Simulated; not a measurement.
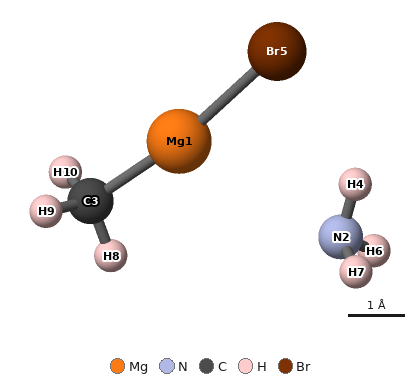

Figure 1. The starting structure (ball-and-stick view, seen at a tilt; atoms are numbered from 1 in the order of the input). Sticks mark near contacts. Bond lengths as drawn: Br–Mg 2.58 Å, C–H 1.11 Å, C–Mg 2.10 Å and H–N 1.03 Å.

## Run report: CH6BrMgN, geometry relaxation (part 1 of 2)

System: CH6BrMgN.
Method: RKS PBE/def2-SVP.

It belongs to a series of runs on one base structure; here: end point B relaxed. Figures and captions count atoms from 1; the log counts them from 0 in places.

Input
```yaml
crystal:
  periodic: [false, false, false]
  atoms:
    - { symbol: Mg, position_ang: [-1.163485, -0.339256, 0.352091] }
    - { symbol: "N", position_ang: [1.144521, 1.859093, -0.838533] }
    - { symbol: C, position_ang: [-0.407671, -2.223343, 0.87402] }
    - { symbol: H, position_ang: [0.257315, 2.364902, -0.953103] }
    - { symbol: Br, position_ang: [-2.419517, 1.816682, -0.287008] }
    - { symbol: H, position_ang: [1.580439, 1.801656, -1.767929] }
    - { symbol: H, position_ang: [1.762791, 2.463398, -0.282453] }
    - { symbol: H, position_ang: [0.659649, -2.287043, 0.572629] }
    - { symbol: H, position_ang: [-0.461184, -2.41136, 1.967344] }
    - { symbol: H, position_ang: [-0.952857, -3.044829, 0.362842] }
basis:
  gaussian: { orbitals: def2-SVP }
hamiltonian:
  xc: pbe
relax:
  f_tol: 0.03
  max_steps: 50
output:
  orbitals: {}
```

Machine: 2 threads of Arm Neoverse V1, 24 GiB of memory available, shared host.

Run as:
```bash
dft run input.yaml --threads 2 --pin off --max-ram 3072MiB --backend cpu --events-out ev --progress --plain --runs-dir out
```

Output
```
The last accepted step is kept in [file] (removed where the run ends without a failure and the disk answers)
Engine: dft, aarch64-unknown-linux-gnu
Functional definition: PBE
  parameter kappa = 0.804
  parameter beta = 0.06672455060314922
  exchange = pbe_x(kappa = kappa, mu = beta*pi^2/3)
  correlation = pbe_c(beta = beta)
1202 factors; their error is unknown
mean field evaluation 1: about -78072.2425 eV, gradient 8.1e1 eV
mean field evaluation 2: about -78021.4583 eV, gradient 1.4e2 eV
mean field evaluation 4: about -78087.3750 eV, gradient 1.5e1 eV
mean field evaluation 8: about -78087.9705 eV, gradient 3.1e-1 eV
mean field evaluation 16: about -78087.8755 eV, gradient 2.2e-3 eV
mean field -78087.87550258 eV, -2869.6764948569 hartree, gradient 1.8e-5 eV, S^2 0.000000; 0 other end points of the search recorded, 0 dependent functions left out
the calculation of the forces begins
reference -78087.87555584 eV, -2869.6764968141 hartree; 33, 33 occupied and 75, 75 virtual orbitals, 1202 factors
relax step   1: F+E_penalty+E_count = -78087.87550258 eV  Δ(F+E_penalty+E_count) = +0.000e0 eV  max|allowed force component| = 1.145e0 eV/Å  Δτ_max = 0.0000 Å  (29 SCF iters, accepted)
these checks for a lower state are left out or cut short: starts, cluster_reference, orbital_swaps, neighbouring_geometries, increment
1202 factors; their error is unknown
mean field -78088.11868346 eV, -2869.6854315891 hartree, gradient 7.4e-6 eV, S^2 0.000000; 0 other end points of the search recorded, 0 dependent functions left out
the calculation of the forces begins
reference -78088.11873539 eV, -2869.6854334976 hartree; 33, 33 occupied and 75, 75 virtual orbitals, 1202 factors
relax step   2: F+E_penalty+E_count = -78088.11868346 eV  Δ(F+E_penalty+E_count) = -2.432e-1 eV  max|allowed force component| = 3.582e-1 eV/Å  Δτ_max = 0.1945 Å  (28 SCF iters, accepted)
these checks for a lower state are left out or cut short: starts, cluster_reference, orbital_swaps, neighbouring_geometries, increment
1202 factors; their error is unknown
mean field evaluation 32: about -78088.2928 eV, gradient 1.1e-3 eV
mean field -78088.29282309 eV, -2869.6918311028 hartree, gradient 2.2e-5 eV, S^2 0.000000; 0 other end points of the search recorded, 0 dependent functions left out
the calculation of the forces begins
reference -78088.29287331 eV, -2869.6918329481 hartree; 33, 33 occupied and 75, 75 virtual orbitals, 1202 factors
relax step   3: F+E_penalty+E_count = -78088.29282309 eV  Δ(F+E_penalty+E_count) = -1.741e-1 eV  max|allowed force component| = 4.836e-1 eV/Å  Δτ_max = 0.1947 Å  (29 SCF iters, accepted)
these checks for a lower state are left out or cut short: starts, cluster_reference, orbital_swaps, neighbouring_geometries, increment
1202 factors; their error is unknown
mean field -78088.49967532 eV, -2869.6994327819 hartree, gradient 1.7e-5 eV, S^2 0.000000; 0 other end points of the search recorded, 0 dependent functions left out
the calculation of the forces begins
reference -78088.49972384 eV, -2869.6994345648 hartree; 33, 33 occupied and 75, 75 virtual orbitals, 1202 factors
relax step   4: F+E_penalty+E_count = -78088.49967532 eV  Δ(F+E_penalty+E_count) = -2.069e-1 eV  max|allowed force component| = 3.576e-1 eV/Å  Δτ_max = 0.1948 Å  (28 SCF iters, accepted)
these checks for a lower state are left out or cut short: starts, cluster_reference, orbital_swaps, neighbouring_geometries, increment
1202 factors; their error is unknown
mean field -78088.61035702 eV, -2869.7035002595 hartree, gradient 1.4e-5 eV, S^2 0.000000; 0 other end points of the search recorded, 0 dependent functions left out
the calculation of the forces begins
reference -78088.61040458 eV, -2869.7035020072 hartree; 33, 33 occupied and 75, 75 virtual orbitals, 1202 factors
relax step   5: F+E_penalty+E_count = -78088.61035702 eV  Δ(F+E_penalty+E_count) = -1.107e-1 eV  max|allowed force component| = 3.928e-1 eV/Å  Δτ_max = 0.1948 Å  (28 SCF iters, accepted)
these checks for a lower state are left out or cut short: starts, cluster_reference, orbital_swaps, neighbouring_geometries, increment
1202 factors; their error is unknown
mean field -78088.64018798 eV, -2869.7045965270 hartree, gradient 1.5e-5 eV, S^2 0.000000; 0 other end points of the search recorded, 0 dependent functions left out
the calculation of the forces begins
reference -78088.64023597 eV, -2869.7045982904 hartree; 33, 33 occupied and 75, 75 virtual orbitals, 1202 factors
relax step   6: F+E_penalty+E_count = -78088.64018798 eV  Δ(F+E_penalty+E_count) = -2.983e-2 eV  max|allowed force component| = 1.427e-1 eV/Å  Δτ_max = 0.1512 Å  (28 SCF iters, accepted)
these checks for a lower state are left out or cut short: starts, cluster_reference, orbital_swaps, neighbouring_geometries, increment
1202 factors; their error is unknown
mean field -78088.66566345 eV, -2869.7055327333 hartree, gradient 2.2e-5 eV, S^2 0.000000; 0 other end points of the search recorded, 0 dependent functions left out
the calculation of the forces begins
reference -78088.66571108 eV, -2869.7055344837 hartree; 33, 33 occupied and 75, 75 virtual orbitals, 1202 factors
relax step   7: F+E_penalty+E_count = -78088.66566345 eV  Δ(F+E_penalty+E_count) = -2.548e-2 eV  max|allowed force component| = 1.173e-1 eV/Å  Δτ_max = 0.1668 Å  (27 SCF iters, accepted)
these checks for a lower state are left out or cut short: starts, cluster_reference, orbital_swaps, neighbouring_geometries, increment
1202 factors; their error is unknown
mean field evaluation 64: about -78088.7603 eV, gradient 3.6e-2 eV
mean field -78088.67021555 eV, -2869.7057000198 hartree, gradient 2.0e-5 eV, S^2 0.000000; 0 other end points of the search recorded, 0 dependent functions left out
the calculation of the forces begins
reference -78088.67026313 eV, -2869.7057017682 hartree; 33, 33 occupied and 75, 75 virtual orbitals, 1202 factors
relax step   8: F+E_penalty+E_count = -78088.67021555 eV  Δ(F+E_penalty+E_count) = -4.552e-3 eV  max|allowed force component| = 1.680e-1 eV/Å  Δτ_max = 0.0901 Å  (28 SCF iters, accepted)
these checks for a lower state are left out or cut short: starts, cluster_reference, orbital_swaps, neighbouring_geometries, increment
1202 factors; their error is unknown
mean field -78088.67311156 eV, -2869.7058064463 hartree, gradient 2.0e-5 eV, S^2 0.000000; 0 other end points of the search recorded, 0 dependent functions left out
the calculation of the forces begins
reference -78088.67315905 eV, -2869.7058081913 hartree; 33, 33 occupied and 75, 75 virtual orbitals, 1202 factors
relax step   9: F+E_penalty+E_count = -78088.67311156 eV  Δ(F+E_penalty+E_count) = -2.896e-3 eV  max|allowed force component| = 7.861e-2 eV/Å  Δτ_max = 0.0666 Å  (28 SCF iters, accepted)
these checks for a lower state are left out or cut short: starts, cluster_reference, orbital_swaps, neighbouring_geometries, increment
1202 factors; their error is unknown
mean field -78088.67359837 eV, -2869.7058243362 hartree, gradient 2.0e-5 eV, S^2 0.000000; 0 other end points of the search recorded, 0 dependent functions left out
the calculation of the forces begins
reference -78088.67364584 eV, -2869.7058260806 hartree; 33, 33 occupied and 75, 75 virtual orbitals, 1202 factors
relax step  10: F+E_penalty+E_count = -78088.67359837 eV  Δ(F+E_penalty+E_count) = -4.868e-4 eV  max|allowed force component| = 1.463e-2 eV/Å  Δτ_max = 0.0110 Å  (29 SCF iters, accepted)
1202 factors; their error is unknown
mean field evaluation 96: about -78088.6736 eV, gradient 4.3e-2 eV
```

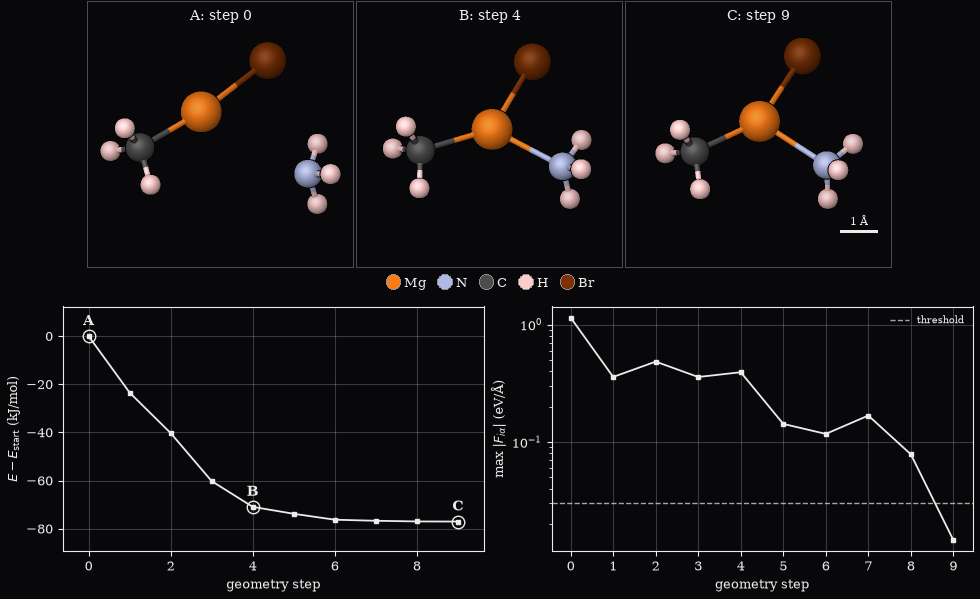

Figure 2. Frames of the relaxation (ball-and-stick view, seen at a tilt) above the curves, on which the letters mark them (the first geometry is step 0 here and step 1 in the log).

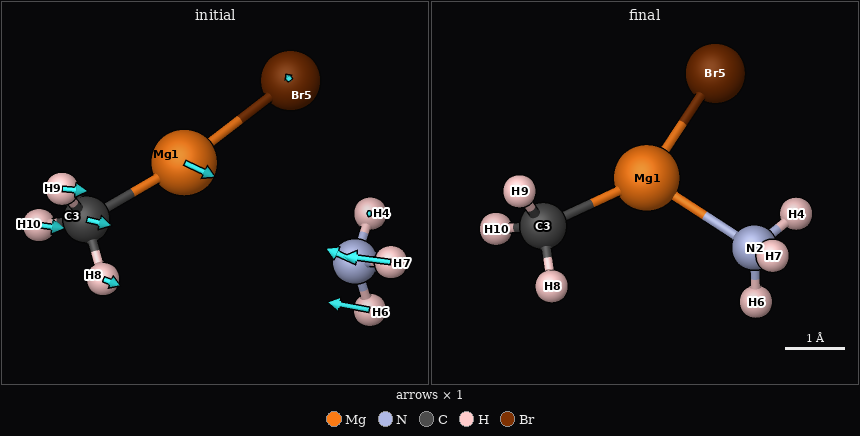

Figure 3. Before (left) and after (right) the relaxation, at one scale (ball-and-stick view, seen at a tilt). The teal arrows give the displacements, at true length. The atom that moves furthest after the best rigid fit is H7 (0.84 Å). Largest moves by element: H 0.84 Å, Mg 0.62 Å, N 0.58 Å, C 0.47 Å, Br 0.16 Å. Distances before and after: Mg1–N2 3.403 → 2.220 Å, Mg1–Br5 2.576 → 2.441 Å, Mg1–C3 2.096 → 2.108 Å, N2–H4 1.028 → 1.034 Å. New bonds form: Mg1–N2 (3.40 → 2.22 Å). Among the angles that change: C3–Mg1–Br5 171.9° → 150.5°, Mg1–C3–H8 109.3° → 112.3°. The energy falls by 77.0 kJ/mol in 9 geometry steps. Largest force component: 1.1 eV/Å at the start, 0.015 eV/Å at the end. (Atoms are counted from 1 in the order of the input.)

```
mean field -78088.67359837 eV, -2869.7058243362 hartree, gradient 1.9e-5 eV, S^2 0.000000; 1 other end points of the search recorded, 0 dependent functions left out
the calculation of the forces begins
reference -78088.67364584 eV, -2869.7058260806 hartree; 33, 33 occupied and 75, 75 virtual orbitals, 1202 factors
Total energy: -78088.67364584 eV, -2869.7058260806 hartree
Atom 0 at    -0.813011     0.099188     0.092086 Å, force    -0.008770     0.012430    -0.002585 eV/Å
Atom 1 at     0.791299     1.440772    -0.651884 Å, force     0.002156     0.007655     0.006388 eV/Å
Atom 2 at    -0.214741    -1.828829     0.698770 Å, force    -0.004979    -0.001083     0.004327 eV/Å
Atom 3 at     0.269160     2.296963    -0.902676 Å, force     0.012218    -0.014633    -0.000198 eV/Å
Atom 4 at    -2.554760     1.777178    -0.237297 Å, force    -0.007222    -0.003105     0.001524 eV/Å
Atom 5 at     1.300769     1.138472    -1.494803 Å, force    -0.001139     0.005375    -0.004404 eV/Å
Atom 6 at     1.512615     1.719085     0.029336 Å, force    -0.000745     0.000831    -0.002798 eV/Å
Atom 7 at     0.855047    -2.029552     0.471398 Å, force     0.010690    -0.003825    -0.002019 eV/Å
Atom 8 at    -0.342578    -1.983265     1.792503 Å, force     0.002140     0.003042     0.008423 eV/Å
Atom 9 at    -0.803799    -2.630112     0.202467 Å, force    -0.004348    -0.006687    -0.008658 eV/Å
Dipole moment:     1.134941     0.298560    -0.289411 e Å
```

The PBE/def2-SVP relaxation behind this (10 atoms in its input) took 26 s of wall time on 2 threads of Arm Neoverse V1. The machine was shared, so the time is rough. The program was a development build.
